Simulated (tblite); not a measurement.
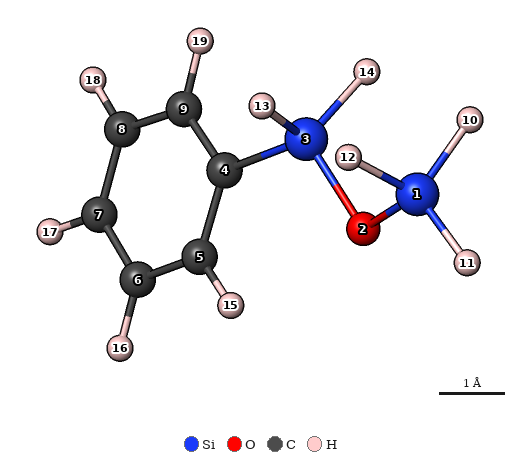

*The structure as given in the input (ball-and-stick view, seen at a tilt; atoms are numbered from 1 in the order of the input).*

Bond lengths as drawn: C–C 1.37 to 1.40 Å, C–H 1.06 to 1.10 Å, C–Si 1.85 Å, H–Si 1.44 to 1.49 Å and O–Si 1.71 to 1.75 Å.

**Run report: C$_{6}$H$_{10}$OSi$_{2}$, geometry relaxation (part 1 of 2)**

- system: C$_{6}$H$_{10}$OSi$_{2}$, SMILES [SiH3]O[SiH2]c1ccccc1
- method: GFN2-xTB geometry optimisation, gas phase (tblite 0.8.0)

It belongs to a series of runs on one base structure; here: constitutional isomer.

Log:
```
step      E/eV     max force
  0    -694.67414    2.968
  1    -694.87244    1.999
  2    -694.97031    1.130
  3    -695.00621    0.780
  4    -695.06978    0.529
  5    -695.09280    0.514
  6    -695.15764    0.603
  7    -695.20050    0.498
  8    -695.23797    0.428
  9    -695.27045    0.513
 10    -695.30026    0.609
 11    -695.32805    0.564
 12    -695.35912    0.357
 13    -695.38338    0.316
 14    -695.39938    0.394
 15    -695.41314    0.305
 16    -695.42144    0.160
 17    -695.42638    0.165
 18    -695.43166    0.159
 19    -695.43545    0.133
 20    -695.43763    0.094
 21    -695.43949    0.102
 22    -695.44199    0.183
 23    -695.44568    0.226
 24    -695.45044    0.183
 25    -695.45492    0.155
 26    -695.45854    0.124
 27    -695.46187    0.195
 28    -695.46558    0.199
 29    -695.46993    0.171
 30    -695.47473    0.186
 31    -695.47994    0.151
 32    -695.48523    0.207
 33    -695.48979    0.161
 34    -695.49365    0.138
 35    -695.49797    0.158
 36    -695.50345    0.181
 37    -695.51158    0.253
 38    -695.52127    0.278
 39    -695.53042    0.202
 40    -695.53706    0.212
 41    -695.54282    0.185
 42    -695.54755    0.173
 43    -695.55301    0.170
 44    -695.55641    0.103
 45    -695.55870    0.096
 46    -695.56016    0.115
 47    -695.56175    0.137
 48    -695.56361    0.136
 49    -695.56539    0.089
 50    -695.56704    0.090
 51    -695.56875    0.094
 52    -695.57042    0.092
 53    -695.57177    0.070
 54    -695.57274    0.067
 55    -695.57357    0.056
 56    -695.57444    0.081
 57    -695.57540    0.071
 58    -695.57622    0.071
 59    -695.57690    0.058
 60    -695.57744    0.049
 61    -695.57800    0.055
 62    -695.57849    0.050
 63    -695.57903    0.050
 64    -695.57961    0.075
 65    -695.58031    0.063
 66    -695.58092    0.090
 67    -695.58154    0.038
 68    -695.58195    0.040
 69    -695.58240    0.041
 70    -695.58272    0.053
 71    -695.58318    0.038
 72    -695.58349    0.087
 73    -695.58404    0.049
 74    -695.58444    0.051
 75    -695.58494    0.047
 76    -695.58521    0.054
 77    -695.58542    0.085
 78    -695.58571    0.043
 79    -695.58588    0.031
 80    -695.58612    0.029
 81    -695.58624    0.034
 82    -695.58638    0.028
 83    -695.58647    0.018
 84    -695.58655    0.018
 85    -695.58663    0.020
 86    -695.58670    0.023
 87    -695.58675    0.017
 88    -695.58679    0.018
 89    -695.58684    0.022
 90    -695.58691    0.023
 91    -695.58697    0.022
 92    -695.58701    0.014
 93    -695.58704    0.010
 94    -695.58709    0.016
 95    -695.58715    0.019
 96    -695.58723    0.028
 97    -695.58732    0.033
 98    -695.58739    0.026
 99    -695.58744    0.014
100    -695.58748    0.012
101    -695.58750    0.010
```

Trajectory as extended XYZ (Å, eV, eV/Å), 25 of the 102 frames kept, from step=0 to step=101:
```
19
Properties=species:S:1:pos:R:3:forces:R:3 step=0 energy=-694.67414
Si    3.7621   -0.8376    0.1855   -1.5400   0.0920  -0.2870
O     2.1105   -1.0427   -0.3527    1.5850   2.1390   1.3130
Si    1.3504    0.4384    0.0535    0.6970  -0.8690  -0.4230
C    -0.4871    0.2595   -0.0616   -0.2880  -1.0980  -0.0900
C    -1.1086   -0.9908   -0.1093   -0.5360   0.1830  -0.1500
C    -2.4980   -1.1115   -0.1972    0.6160  -0.3850   0.1350
C    -3.2727    0.0361   -0.2126   -0.8820  -0.7210  -0.0150
C    -2.6754    1.2702   -0.1427    0.2250  -0.3920  -0.0290
C    -1.3038    1.3574   -0.0694   -0.0310   1.2030   0.0170
H     4.2544    0.3462   -0.5242    0.0990  -0.2150  -0.0580
H     4.5650   -2.0161   -0.0247   -0.2030  -0.2580  -0.1330
H     3.6504   -0.4220    1.6042    0.2630  -0.3940  -0.2990
H     1.7390    0.7152    1.4564   -0.2920   0.1640  -0.2460
H     1.8376    1.5341   -0.8385   -0.1570  -0.4250   0.2840
H    -0.4802   -1.8586   -0.1021    0.0570  -0.3090  -0.0010
H    -2.9450   -2.1145   -0.2309    0.1490   0.5860  -0.0160
H    -4.3672   -0.0478   -0.2668    0.5290   0.0480  -0.0040
H    -3.2700    2.1446   -0.1572   -0.4190   0.6960   0.0150
H    -0.8711    2.3492   -0.0170    0.1270  -0.0450  -0.0120
19
Properties=species:S:1:pos:R:3:forces:R:3 step=4 energy=-695.06978
Si    3.7617   -0.8292    0.1856   -0.0800   0.2250   0.0060
O     2.1961   -0.9189   -0.2795    0.0160   0.1700   0.0840
Si    1.3354    0.4390    0.0501    0.1230  -0.1010   0.0940
C    -0.5014    0.2379   -0.0736   -0.2740   0.0600  -0.0730
C    -1.1141   -1.0043   -0.1209   -0.0190  -0.0860  -0.0150
C    -2.4895   -1.1204   -0.1882   -0.1300   0.0330  -0.0270
C    -3.2785    0.0195   -0.2082   -0.0490  -0.0630   0.0040
C    -2.6825    1.2679   -0.1452    0.1680  -0.0320   0.0180
C    -1.3051    1.3743   -0.0721    0.0130   0.0870  -0.0380
H     4.2698    0.3190   -0.5310    0.3490   0.1460  -0.1990
H     4.5135   -2.0257   -0.0408   -0.0900  -0.4790  -0.2060
H     3.6829   -0.4655    1.5843    0.2660  -0.1120   0.3530
H     1.7014    0.7381    1.4299   -0.1950   0.2780   0.2280
H     1.8244    1.4945   -0.8182    0.0180   0.1820  -0.1880
H    -0.4876   -1.8831   -0.1041   -0.0400  -0.0810  -0.0360
H    -2.9446   -2.0991   -0.2331   -0.0410  -0.0010   0.0100
H    -4.3572   -0.0550   -0.2695    0.0870  -0.0540   0.0050
H    -3.2853    2.1608   -0.1553   -0.0960   0.0630   0.0070
H    -0.8492    2.3593   -0.0178   -0.0250  -0.2340  -0.0270
19
Properties=species:S:1:pos:R:3:forces:R:3 step=8 energy=-695.23797
Si    3.8554   -0.7885    0.2064   -0.0760  -0.3010  -0.0410
O     2.2714   -0.7766   -0.1947   -0.0220  -0.3090   0.0000
Si    1.2940    0.4900    0.0839    0.3300   0.1710  -0.0310
C    -0.5382    0.2195   -0.1069    0.3920  -0.0890   0.1190
C    -1.1279   -1.0357   -0.1397   -0.0480   0.0820   0.0100
C    -2.5053   -1.1289   -0.1875    0.0090  -0.0420  -0.0860
C    -3.2745    0.0214   -0.2010   -0.1120  -0.1010  -0.0710
C    -2.6910    1.2784   -0.1453   -0.1370  -0.0890  -0.0280
C    -1.3173    1.3726   -0.0901    0.0050  -0.2510  -0.0210
H     4.4008    0.3158   -0.5921    0.2190  -0.1800   0.2040
H     4.3745   -2.1316   -0.1202   -0.2350   0.3570  -0.0130
H     3.8175   -0.5597    1.6572    0.3200   0.0220  -0.1410
H     1.5856    0.8606    1.4674   -0.1290   0.2120   0.1460
H     1.8052    1.4946   -0.8446   -0.1360   0.2300  -0.0450
H    -0.5149   -1.9312   -0.1196   -0.0600   0.2010  -0.0480
H    -2.9708   -2.1020   -0.2323   -0.1070  -0.0010   0.0280
H    -4.3439   -0.0810   -0.2709   -0.1830   0.0900   0.0480
H    -3.3124    2.1644   -0.1499    0.0450  -0.0450   0.0140
H    -0.8181    2.3271   -0.0275   -0.0750   0.0420  -0.0450
19
Properties=species:S:1:pos:R:3:forces:R:3 step=13 energy=-695.38338
Si    3.9123   -0.8032    0.2194   -0.1840  -0.2070  -0.0820
O     2.3167   -0.7040   -0.1040   -0.0990   0.2350   0.1420
Si    1.3294    0.5710    0.1194   -0.2990  -0.1000  -0.0160
C    -0.5033    0.1963   -0.1037   -0.2880   0.0010  -0.0160
C    -1.1406   -1.0394   -0.1560    0.0590  -0.0520   0.0130
C    -2.5233   -1.1381   -0.2091   -0.0670   0.0130   0.0120
C    -3.3094    0.0021   -0.2146    0.0680   0.0480   0.0190
C    -2.7009    1.2477   -0.1576    0.0450  -0.0880  -0.0190
C    -1.3202    1.3266   -0.1065   -0.0030   0.1330   0.0300
H     4.5812    0.2342   -0.5619    0.0840  -0.0330   0.0940
H     4.1945   -2.1594   -0.2097    0.0910  -0.1100  -0.0670
H     4.0469   -0.6346    1.6615    0.1470   0.0740   0.0210
H     1.4505    1.0343    1.5147    0.1290   0.0380  -0.1590
H     1.7488    1.5655   -0.8729   -0.0110   0.0600   0.0990
H    -0.5454   -1.9394   -0.1478    0.0560  -0.0570  -0.0010
H    -3.0147   -2.1040   -0.2269    0.1760   0.0200  -0.0460
H    -4.3886   -0.0797   -0.2567    0.0970   0.0140   0.0190
H    -3.3111    2.1428   -0.1416    0.1180  -0.0440  -0.0330
H    -0.8327    2.2905   -0.0534   -0.1210   0.0530  -0.0110
19
Properties=species:S:1:pos:R:3:forces:R:3 step=17 energy=-695.42638
Si    3.9331   -0.8378    0.2210    0.0270   0.0510   0.0510
O     2.3436   -0.6014   -0.0139   -0.0500  -0.1180   0.0240
Si    1.2856    0.6138    0.1357    0.0620   0.0800  -0.0100
C    -0.5244    0.1848   -0.1079    0.0210   0.0080  -0.0040
C    -1.1475   -1.0555   -0.1655    0.0000   0.0300   0.0230
C    -2.5306   -1.1445   -0.2151    0.0080  -0.0910  -0.0030
C    -3.3158   -0.0066   -0.2162    0.0430  -0.0030   0.0200
C    -2.7028    1.2330   -0.1662   -0.0860   0.0540   0.0250
C    -1.3291    1.3203   -0.1126   -0.0450   0.0230  -0.0200
H     4.6883    0.1691   -0.5297   -0.0350  -0.0730   0.0110
H     4.0987   -2.1921   -0.2712    0.0550  -0.1140  -0.0370
H     4.1998   -0.6792    1.6511    0.0170  -0.0390  -0.0330
H     1.3911    1.1382    1.5014    0.0810   0.0570   0.0160
H     1.7106    1.5980   -0.8621   -0.0500   0.0790   0.0100
H    -0.5539   -1.9595   -0.1626    0.0180   0.0480   0.0110
H    -3.0117   -2.1096   -0.2342    0.0290  -0.1270  -0.0470
H    -4.3942   -0.0802   -0.2475    0.0490  -0.0250   0.0020
H    -3.2979    2.1300   -0.1440   -0.1000   0.1210  -0.0510
H    -0.8528    2.2884   -0.0680   -0.0450   0.0380   0.0130
19
Properties=species:S:1:pos:R:3:forces:R:3 step=21 energy=-695.43949
Si    3.9144   -0.8498    0.2213   -0.0100  -0.0890  -0.0170
O     2.3174   -0.6347   -0.0163    0.0360   0.0410   0.0130
Si    1.2908    0.6158    0.1310    0.0030  -0.0230   0.0210
C    -0.5271    0.1958   -0.1033    0.0060   0.0520   0.0180
C    -1.1449   -1.0487   -0.1592    0.0480   0.0340  -0.0120
C    -2.5270   -1.1531   -0.2152    0.0330   0.0540   0.0130
C    -3.3099   -0.0101   -0.2133   -0.0340  -0.0170   0.0030
C    -2.7122    1.2390   -0.1634   -0.0150  -0.0310  -0.0190
C    -1.3377    1.3289   -0.1119   -0.0090   0.0220   0.0160
H     4.6722    0.1570   -0.5186   -0.0340  -0.0030  -0.0660
H     4.1299   -2.2043   -0.2709   -0.0320   0.0100   0.0170
H     4.1953   -0.6712    1.6432   -0.0190  -0.0600   0.0380
H     1.4279    1.1388    1.4955    0.0510   0.0420   0.0030
H     1.7031    1.6200   -0.8545   -0.0080  -0.0040   0.0060
H    -0.5425   -1.9463   -0.1584    0.0330   0.0260   0.0150
H    -2.9949   -2.1292   -0.2457    0.0380   0.0720  -0.0220
H    -4.3863   -0.0827   -0.2459   -0.0460  -0.0640  -0.0070
H    -3.3071    2.1426   -0.1562   -0.0470  -0.0880  -0.0200
H    -0.8711    2.3015   -0.0655    0.0080   0.0270  -0.0010
19
Properties=species:S:1:pos:R:3:forces:R:3 step=25 energy=-695.45492
Si    3.9183   -0.8882    0.2253   -0.0160  -0.0400  -0.0180
O     2.3255   -0.6135    0.0253   -0.0430   0.0270  -0.0220
Si    1.2968    0.6384    0.1484   -0.0690   0.0780  -0.0170
C    -0.5276    0.2283   -0.0927    0.0070  -0.0670   0.0590
C    -1.1251   -1.0268   -0.1602   -0.0770   0.0100   0.0820
C    -2.5078   -1.1483   -0.2127    0.0020  -0.0090  -0.0860
C    -3.3192   -0.0248   -0.2087    0.0840   0.0100  -0.0550
C    -2.7350    1.2328   -0.1695    0.0190   0.0020   0.0060
C    -1.3591    1.3485   -0.1091    0.0110  -0.0710  -0.0020
H     4.6713    0.1069   -0.5327    0.0050   0.0140  -0.0630
H     4.1030   -2.2412   -0.2902   -0.0680   0.0390   0.0460
H     4.2354   -0.7262    1.6432   -0.0270  -0.0740   0.0060
H     1.4637    1.2050    1.4894    0.0090   0.0020   0.0700
H     1.6738    1.6502   -0.8432    0.0670  -0.0410  -0.0520
H    -0.5180   -1.9252   -0.1518    0.0050   0.1540  -0.0170
H    -2.9624   -2.1286   -0.2726    0.0540   0.0100   0.0470
H    -4.3981   -0.1234   -0.2458    0.1390  -0.0130   0.0040
H    -3.3520    2.1215   -0.1823    0.0100  -0.0400   0.0140
H    -0.8934    2.3237   -0.0674   -0.1090   0.0100  -0.0010
19
Properties=species:S:1:pos:R:3:forces:R:3 step=29 energy=-695.46993
Si    3.9098   -0.9169    0.2233   -0.0760   0.1530  -0.0030
O     2.3215   -0.5901    0.0497   -0.0570   0.0360  -0.0100
Si    1.2963    0.6703    0.1649    0.0720   0.0250   0.0460
C    -0.5276    0.2535   -0.0667   -0.0190   0.1170   0.0240
C    -1.1149   -1.0019   -0.1431    0.1350  -0.0050  -0.0380
C    -2.4880   -1.1461   -0.2272    0.0420  -0.0650   0.0540
C    -3.3098   -0.0363   -0.2192   -0.0170  -0.0520  -0.0240
C    -2.7482    1.2271   -0.1745   -0.0010  -0.0200  -0.0280
C    -1.3753    1.3594   -0.1043   -0.0140   0.1030   0.0350
H     4.6572    0.0672   -0.5635   -0.0070  -0.0470   0.0340
H     4.0683   -2.2676   -0.2908   -0.0820  -0.0720  -0.0170
H     4.2468   -0.7934    1.6432   -0.0230  -0.0260  -0.0560
H     1.5021    1.2528    1.4982   -0.0490  -0.0240  -0.0030
H     1.6701    1.6611   -0.8488    0.0560  -0.0330  -0.0520
H    -0.4871   -1.8765   -0.1466    0.1010  -0.1300   0.0320
H    -2.9222   -2.1306   -0.2854   -0.0230  -0.1190   0.0040
H    -4.3800   -0.1636   -0.2480   -0.0870   0.0400  -0.0490
H    -3.3906    2.0948   -0.2010    0.0530   0.0680   0.0350
H    -0.9382    2.3459   -0.0677   -0.0030   0.0510   0.0140
19
Properties=species:S:1:pos:R:3:forces:R:3 step=34 energy=-695.49365
Si    3.8765   -0.9537    0.2145    0.0200  -0.0570  -0.0320
O     2.3143   -0.5127    0.1145   -0.0370  -0.0690   0.0050
Si    1.2965    0.7530    0.2022   -0.0200   0.0080  -0.0480
C    -0.5292    0.3140   -0.0213    0.0380  -0.0580  -0.1070
C    -1.0665   -0.9679   -0.1281   -0.0500   0.0130   0.0210
C    -2.4374   -1.1635   -0.2349    0.0040   0.0410   0.0290
C    -3.2974   -0.0773   -0.2432    0.0360   0.0430   0.0600
C    -2.7748    1.2056   -0.1926    0.0070   0.0200   0.0590
C    -1.4101    1.3947   -0.0868    0.0150  -0.0680  -0.0170
H     4.6664   -0.0288   -0.5983   -0.0150   0.0000   0.0400
H     3.9341   -2.3152   -0.3067   -0.1210   0.0010  -0.0440
H     4.2972   -0.9280    1.6153   -0.0570   0.0750  -0.0060
H     1.5230    1.3584    1.5183   -0.0580   0.0280   0.0060
H     1.6768    1.6723   -0.8749    0.0280   0.0290   0.0020
H    -0.4077   -1.8277   -0.1286   -0.0050   0.0950   0.0530
H    -2.8522   -2.1623   -0.3026    0.1300   0.0450   0.0130
H    -4.3705   -0.2185   -0.2721    0.0920  -0.0450  -0.0890
H    -3.4317    2.0640   -0.2192   -0.0230  -0.0320  -0.0170
H    -1.0169    2.4027   -0.0630    0.0160  -0.0690   0.0730
19
Properties=species:S:1:pos:R:3:forces:R:3 step=38 energy=-695.52127
Si    3.8200   -1.0046    0.1898   -0.2140   0.1490   0.0850
O     2.2726   -0.4806    0.1561    0.1320   0.0470   0.0220
Si    1.3020    0.8307    0.2166    0.1440  -0.0930   0.0100
C    -0.5165    0.3723   -0.0153   -0.0100   0.1220   0.0880
C    -1.0103   -0.9254   -0.1055    0.0790   0.0810   0.0710
C    -2.3694   -1.1671   -0.2194    0.0230   0.0210  -0.0720
C    -3.2680   -0.1123   -0.2488    0.0340  -0.0110  -0.1230
C    -2.7947    1.1883   -0.1877    0.0890  -0.0080   0.0250
C    -1.4372    1.4200   -0.0669    0.0590   0.0560  -0.0050
H     4.6452   -0.1063   -0.6276   -0.0880  -0.0900   0.0750
H     3.7450   -2.3600   -0.3283   -0.0540  -0.0810  -0.1140
H     4.2751   -1.0212    1.5833   -0.0450   0.0840  -0.0560
H     1.5242    1.4479    1.5438   -0.0640  -0.0470  -0.2660
H     1.7211    1.6807   -0.9096   -0.0250   0.0360   0.1470
H    -0.3089   -1.7476   -0.0757   -0.0470  -0.0240  -0.0170
H    -2.7210   -2.1845   -0.3084   -0.0560  -0.0180   0.0580
H    -4.3299   -0.2907   -0.3498    0.0450  -0.0620   0.0330
H    -3.4760    2.0265   -0.2366   -0.0320  -0.0550   0.0250
H    -1.0830    2.4431   -0.0173    0.0290  -0.1050   0.0140
19
Properties=species:S:1:pos:R:3:forces:R:3 step=42 energy=-695.54755
Si    3.7306   -1.0689    0.1766    0.0870  -0.1490  -0.0020
O     2.2406   -0.4316    0.2184   -0.0100  -0.0750  -0.0200
Si    1.3154    0.9027    0.2310   -0.0750   0.0270  -0.0700
C    -0.5038    0.4546    0.0238   -0.0380  -0.0660   0.0420
C    -0.9431   -0.8614   -0.0679   -0.0180  -0.0460  -0.0340
C    -2.2857   -1.1674   -0.2231    0.0540  -0.0450  -0.0180
C    -3.2298   -0.1555   -0.2800    0.0770   0.0020  -0.0470
C    -2.8106    1.1628   -0.1887   -0.0040  -0.0030  -0.0790
C    -1.4670    1.4583   -0.0429   -0.0450  -0.0130   0.0390
H     4.6005   -0.2266   -0.6422   -0.0470  -0.0020  -0.0570
H     3.5531   -2.4160   -0.3689   -0.0610   0.1110  -0.0130
H     4.2632   -1.1183    1.5352   -0.0650   0.0270   0.0800
H     1.5496    1.5515    1.5173    0.0090   0.0940   0.0680
H     1.7477    1.7103   -0.9083    0.0270   0.1110  -0.0180
H    -0.2091   -1.6535   -0.0271   -0.0280  -0.0370   0.0030
H    -2.5846   -2.2028   -0.3145   -0.0500   0.0290   0.0390
H    -4.2800   -0.3842   -0.4114    0.0940  -0.0100   0.0330
H    -3.5337    1.9643   -0.2593    0.0180  -0.0210   0.0570
H    -1.1631    2.4910    0.0245    0.0750   0.0670  -0.0030
19
Properties=species:S:1:pos:R:3:forces:R:3 step=46 energy=-695.56016
Si    3.6889   -1.1059    0.1684   -0.0840   0.0710   0.0350
O     2.2166   -0.4202    0.2316    0.0020   0.0560  -0.0180
Si    1.3218    0.9392    0.2271    0.0280   0.0200   0.0460
C    -0.4985    0.4873    0.0446    0.0360  -0.0320  -0.0430
C    -0.9050   -0.8385   -0.0522    0.0140  -0.0380  -0.0200
C    -2.2349   -1.1729   -0.2261   -0.0160  -0.0020   0.0070
C    -3.1917   -0.1768   -0.3066   -0.0020   0.0110   0.0300
C    -2.8108    1.1510   -0.1980    0.0470   0.0090   0.0090
C    -1.4776    1.4766   -0.0233    0.0580  -0.0260  -0.0210
H     4.5602   -0.2766   -0.6655   -0.0270  -0.0480  -0.0250
H     3.4274   -2.4270   -0.3934    0.0060   0.0090  -0.0080
H     4.2177   -1.1529    1.5309   -0.0420  -0.0200   0.0070
H     1.5469    1.6061    1.5133    0.0360   0.0340  -0.0350
H     1.7823    1.7356   -0.9152   -0.0300   0.0380   0.0480
H    -0.1589   -1.6161    0.0045    0.0340  -0.0440   0.0010
H    -2.5238   -2.2106   -0.3003   -0.0260  -0.0320  -0.0110
H    -4.2305   -0.4344   -0.4490   -0.0310   0.0080  -0.0010
H    -3.5572    1.9306   -0.2527    0.0090   0.0130  -0.0020
H    -1.1826    2.5146    0.0545   -0.0110  -0.0270   0.0010
19
Properties=species:S:1:pos:R:3:forces:R:3 step=50 energy=-695.56704
Si    3.6786   -1.1013    0.1780   -0.0200  -0.0370  -0.0420
O     2.2141   -0.4053    0.2300    0.0290   0.0010   0.0150
Si    1.3214    0.9495    0.2305   -0.0400   0.0350  -0.0300
C    -0.4887    0.4695    0.0343   -0.0320   0.0060  -0.0080
C    -0.9009   -0.8571   -0.0614   -0.0040   0.0150   0.0220
C    -2.2369   -1.1806   -0.2275    0.0250   0.0110   0.0000
C    -3.1862   -0.1751   -0.3054    0.0020  -0.0410   0.0010
C    -2.7975    1.1517   -0.2014   -0.0270  -0.0550   0.0470
C    -1.4614    1.4666   -0.0278   -0.0430  -0.0330  -0.0400
H     4.5551   -0.2958   -0.6704    0.0060   0.0060  -0.0140
H     3.4103   -2.4141   -0.4070    0.0080   0.0270   0.0580
H     4.2061   -1.1483    1.5414   -0.0560  -0.0250  -0.0170
H     1.5447    1.6330    1.5039    0.0290   0.0310   0.0490
H     1.7739    1.7661   -0.8988   -0.0120   0.0300   0.0010
H    -0.1572   -1.6401    0.0034   -0.0350   0.0280  -0.0280
H    -2.5414   -2.2170   -0.2957    0.0260   0.0460  -0.0080
H    -4.2277   -0.4301   -0.4453    0.0140   0.0380   0.0150
H    -3.5467    1.9324   -0.2441    0.0860  -0.0190  -0.0180
H    -1.1695    2.5054    0.0557    0.0440  -0.0650  -0.0040
```

Time and hardware: the GFN2-xTB geometry optimisation behind this (19 atoms in its input) took 1.6 s (wall time) on one thread of Arm Neoverse N1, with a peak memory of 0.18 GiB. The host was shared, so the time is rough.
